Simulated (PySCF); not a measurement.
## Two runs on BH$_{3}$O

System: BH$_{3}$O.
Method of the first run: RKS PBE0-D4/def2-TZVPP, density fitting (PySCF 2.14.0).

The geometry comes from this level: PBE0-D4/def2-TZVP. Text and figures count atoms from 1; the logs count them from 0 in places.

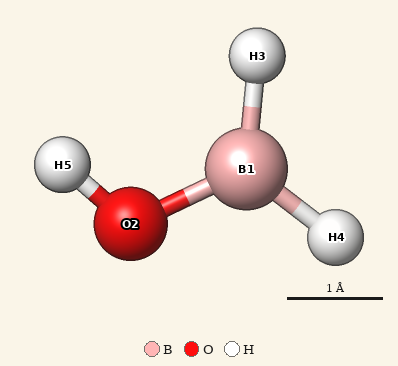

Figure 1. The structure (ball-and-stick view, seen on its broad side; atoms are numbered from 1 in the order of the input). Bond lengths as drawn: B–H 1.20 Å, B–O 1.35 Å and H–O 0.96 Å.

## Input file, the first run
```python
import json, numpy as np
from pyscf import gto, scf, dft, mp, cc
EV, BOHR = 27.211386245988, 0.529177210903
mol = gto.M(atom="""
B -0.440894 -0.542673 -1.009893
O 0.260223 0.365436 -0.302344
H -0.434674 -0.520372 -2.211472
H -1.056807 -1.355077 -0.384509
H 0.736200 0.993883 -0.851209
""", basis="def2-tzvpp", charge=0, spin=0, max_memory=7225, verbose=0)
def mean_field(mol, dm=None):
    mf = dft.RKS(mol, xc="pbe0").density_fit()
    mf.conv_tol = 1e-9; mf.grids.level = 4
    mf.kernel(dm0=dm)
    if not mf.converged: mf = mf.newton().run(mf.mo_coeff, mf.mo_occ)
    assert mf.converged
    return mf
def d4(mol):
    from pyscf.dispersion.dftd4 import DFTD4Dispersion
    real = gto.M(atom=[(mol.atom_pure_symbol(i), mol.atom_coord(i)) for i in range(5)], unit='B', charge=mol.charge, spin=None, basis='def2-svp', verbose=0)
    r = DFTD4Dispersion(real, xc="pbe0", atm=True).get_dispersion(grad=True); return r["energy"], r["gradient"]
def energy_and_gradient(mol, dm=None):
    mf = mean_field(mol, dm); e, g = d4(mol)
    return mf, (mf.e_tot + e) * EV, (mf.nuc_grad_method().kernel()[:5] + g) * EV / BOHR
out = {}
mf = mean_field(mol); e = d4(mol)[0]
out.update(energy=(mf.e_tot + e) * EV, converged=True, dispersion=e * EV)
out['s2'] = mf.spin_square()[0]; out['nelec'] = mol.nelec
print(f"Total energy {out['energy']:.6f} eV, <S^2> {out['s2']:.4f}")
json.dump(out, open("out.json", "w"), default=float)
```

Command:
```bash
OMP_NUM_THREADS=4 python run.py
```

Hardware: 4 threads of Oxide Virtual Turin-like, 27 GiB of memory available, shared host.

## Output (the first run)
```
Total energy -2770.914791 eV, <S^2> 0.0000
```

The input of the second run differs as follows (lines with − go, lines with + come):
```diff
-    mf = dft.RKS(mol, xc="pbe0").density_fit()
+    mf = dft.RKS(mol, xc="pbe").density_fit()
-    r = DFTD4Dispersion(real, xc="pbe0", atm=True).get_dispersion(grad=True); return r["energy"], r["gradient"]
+    r = DFTD4Dispersion(real, xc="pbe", atm=True).get_dispersion(grad=True); return r["energy"], r["gradient"]
```

Predict how the results change.

The total energies belong to different models, so their difference says nothing on which is more stable or more accurate. The functional changes from PBE0 to PBE.

## Output (the second run)
```
Total energy -2770.677961 eV, <S^2> 0.0000
```

## The two runs side by side

| quantity | the first run | the second run |
| --- | --- | --- |
| outcome | converged | converged |
| total energy (hartree) | −101.829240 | −101.820537 |
| basis functions | 104 | 104 |
| wall time (shared host) | 4.5 s | 4.9 s |
